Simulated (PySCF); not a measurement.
C$_{4}$H$_{8}$AlNO$_{2}$

```
atom    x (Å)    y (Å)    z (Å)
   C  -3.0173   0.0087  -0.4682
   N  -1.7490  -0.4942  -0.9786
  Al  -0.1021  -0.2595  -0.3687
   C   0.5647   0.7819   1.2331
   O   1.9983   0.8650   1.2786
   C   2.8044   0.1108   0.4897
   C   2.5322  -0.6728  -0.5484
   O   1.2804  -0.8992  -1.0668
   H  -3.6904  -0.8096  -0.1941
   H  -3.5236   0.6371  -1.2072
   H  -2.8268   0.6088   0.4200
   H  -1.8923  -1.0587  -1.8091
   H   0.2127   1.8244   1.2749
   H   0.2440   0.3323   2.1900
   H   3.8317   0.2357   0.8033
   H   3.3255  -1.2019  -1.0599
```

Geometry: GFN2-xTB.

Theory: PBE0/pcSseg-1, SCF density, gas phase, non-relativistic (PySCF).

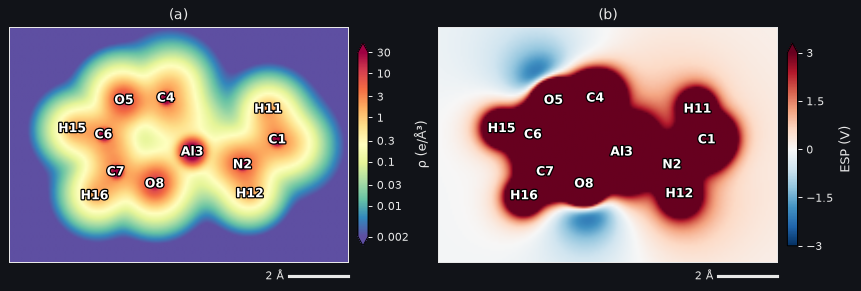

Figure 1. (a) electron density; (b) molecular electrostatic potential on the plane of atoms Al3, O8 and C7.

What does the map show?

Answer. The section cuts through C, N, Al, O and H sites.
C–C (1.33 Å): ρ at the midpoint is about 2.3 e/Å³.
C–O (1.36 Å): the density is about 2.3 e/Å³ at the midpoint, with its minimum of 2 e/Å³ about 0.5 Å from C.
C–N (1.46 Å): ρ is about 1.9 e/Å³ halfway.
Al–O (1.68 Å): ρ is about 0.93 e/Å³ halfway.
Al–N (1.77 Å): the density is about 0.84 e/Å³ at the midpoint.
In this plane, outside the dense part of the molecule, the potential is most negative (−2.1 V) near O8.

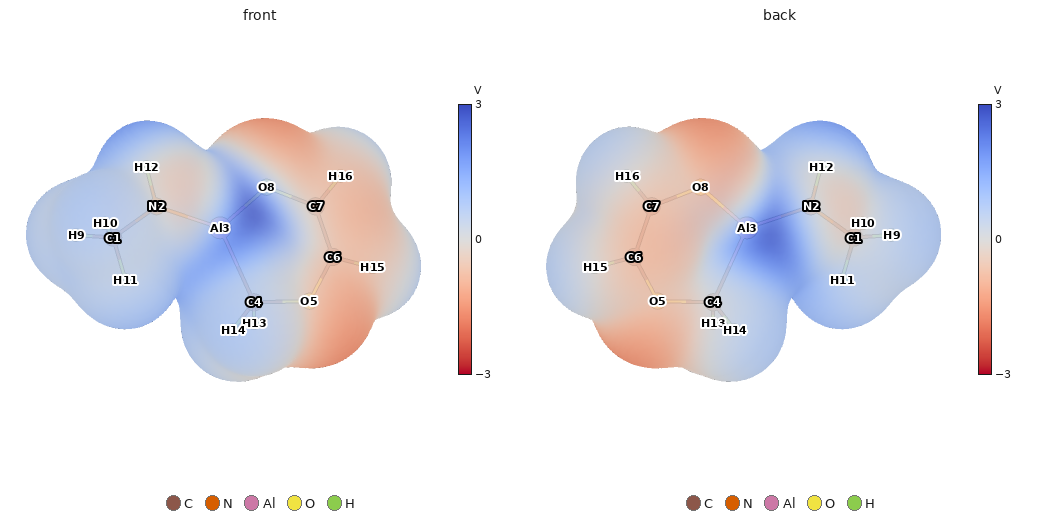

Figure 2. The electrostatic potential painted on the density surface at 0.002 e/bohr³, seen from the front and from behind; the colour scale runs from red (negative) to blue (positive).

Where is the surface potential most negative and most positive?

Answer. The most negative region (about −1.5 V) lies over O5 and O8, the most positive (about +2.4 V) over Al3.

How polar is the molecule by this calculation?

Answer. Its dipole moment is 2.92 D.

The PBE0/pcSseg-1 NMR shielding run behind this (16 atoms in its input) took 61 s (wall time) on one thread of Arm Neoverse N1, with a peak memory of 0.82 GiB. The host was shared with other jobs.
